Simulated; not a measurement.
# Where the states of glassy 77ZrO₂-23SiO₂ (mol %) lie

Glassy 77ZrO₂-23SiO₂ (mol %). The cell has 90 atoms. It was melted and quenched with a classical force field, then relaxed with the functional used here. Computed with r²SCAN (a plane-wave cutoff of 500 eV and the Γ point alone). The curves show what each element contributes.

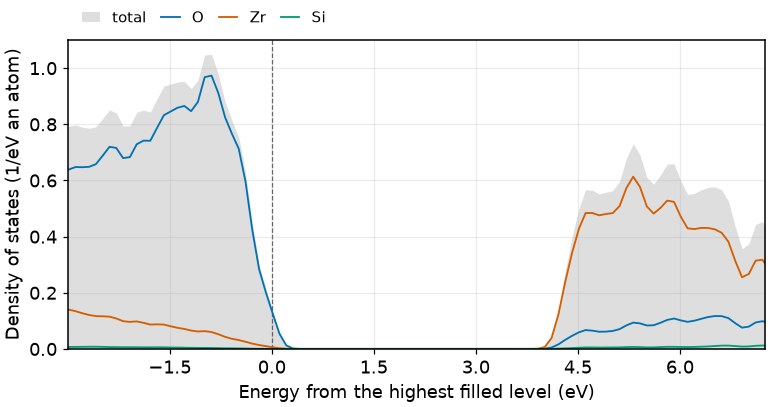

Filled and empty levels are 4.3 eV apart. Only the Γ point was run; other k-points may narrow this a little. The uppermost 1.5 eV of filled states are almost all O p. In the first eV above the gap, Zr d has the largest share (about 85 %). Gaps from r²SCAN are as a rule too small. This cell is one sample of the disorder; single levels at the edges of the gap, and with them its width, differ from sample to sample.

Cost of the run (SCF and DOS, r2SCAN, Zr23Si7O60, 90 atoms, k-mesh 1×1×1, cutoff 500 eV): 59 s of wall time on 4 threads of Arm Neoverse V2, shared host.
